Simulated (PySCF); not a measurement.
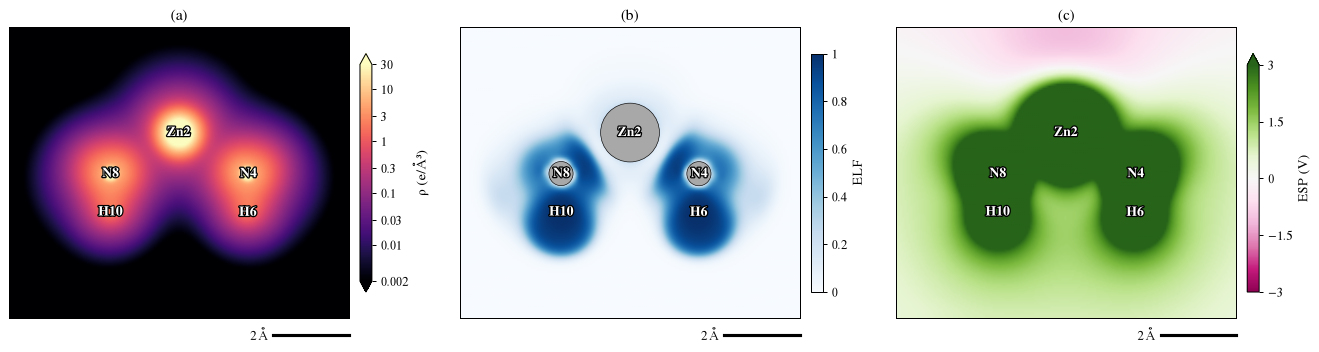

The picture shows: F2H6N2Zn. (a) electron density; (b) ELF; (c) molecular electrostatic potential on the plane of atoms Zn2, N4 and H6. Grey discs cover the atomic cores in the ELF map.

Geometry: PBE0-D3(BJ)/def2-SVPD.

These are results of PySCF, wB97M-D3(BJ)/def2-SVPD, SCF density, gas phase, not measurements.

Input file:

```
{"job": {"kind": "inter", "xc": "wB97M-D3(BJ)", "basis": "def2-SVPD", "pairs": false}, "charge": 0, "multiplicity": 1, "parts": [{"atoms": "0-2", "charge": 0, "multiplicity": 1}, {"atoms": "3-6", "charge": 0, "multiplicity": 1}, {"atoms": "7-10", "charge": 0, "multiplicity": 1}]}
F     -0.399144     2.119972    -0.608573
Zn    -0.550083     0.323217    -0.204373
F      0.511967    -1.170778     0.034019
N     -1.478049     0.477477     1.693001
H     -1.376183     1.456044     1.957003
H     -2.454974     0.221683     1.804572
H     -0.929318    -0.092788     2.333798
N     -1.704936    -0.376358    -1.838600
H     -1.223868    -1.218977    -2.148841
H     -2.688883    -0.599090    -1.719373
H     -1.629107     0.331048    -2.567037
```

Command:

```sh
OMP_NUM_THREADS=1 python cluster_run.py task.json out
```

### What do the fields say about this system?

The plane passes through Zn, N and H nuclei.
Zn–N (2.12 Å): ρ is about 0.45 e/Å³ halfway; the ELF peaks at about 0.95 in the valence shell of N, 0.6 Å from its nucleus, and is about 0.20 at the midpoint.
N–H (1.02 Å): ρ at the midpoint is about 2.8 e/Å³; the ELF climbs to about 1 towards the hydrogen, as it does in any bond to H (an ordinary covalent bond to hydrogen).
Outside the dense part of the molecule the potential is most negative (−1.1 V) near F1, which lies off the plane.

The PySCF run behind this (11 atoms in its input) took 46 s on one thread of Intel Xeon 6975P-C, with a peak memory of 0.56 GiB. The host was shared with other jobs, which can slow a run.
